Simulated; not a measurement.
# 2H-VSSe monolayer: how its atoms lie

2H-VSSe monolayer; a = 3.219 Å in the plane. The picture shows the structure after relaxing cell and atoms with PBE with D3(BJ) dispersion.

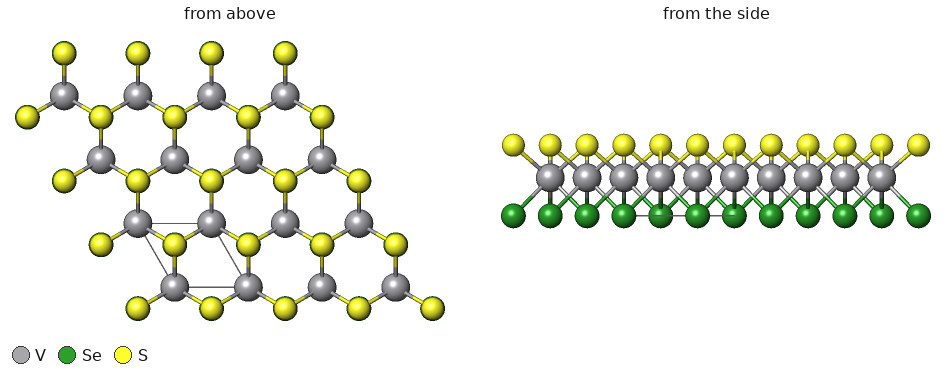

From bottom to top the planes hold Se, V, S, and the layer measures 3.09 Å from the lowest to the highest nuclei. Around each V lie three S and three Se, at the corners of a distorted trigonal prism, three at 2.34 Å and three at 2.49 Å. Seen from above, the lower neighbours of V hide right under the upper ones, as in any trigonal prism that stands upright.

Run time: 61 s on 4 threads of Arm Neoverse V1, shared host (cell relaxation, PBE-D3(BJ), spin-polarised, VSeS, 3 atoms, k-mesh 12×12×1, cutoff 420 eV).
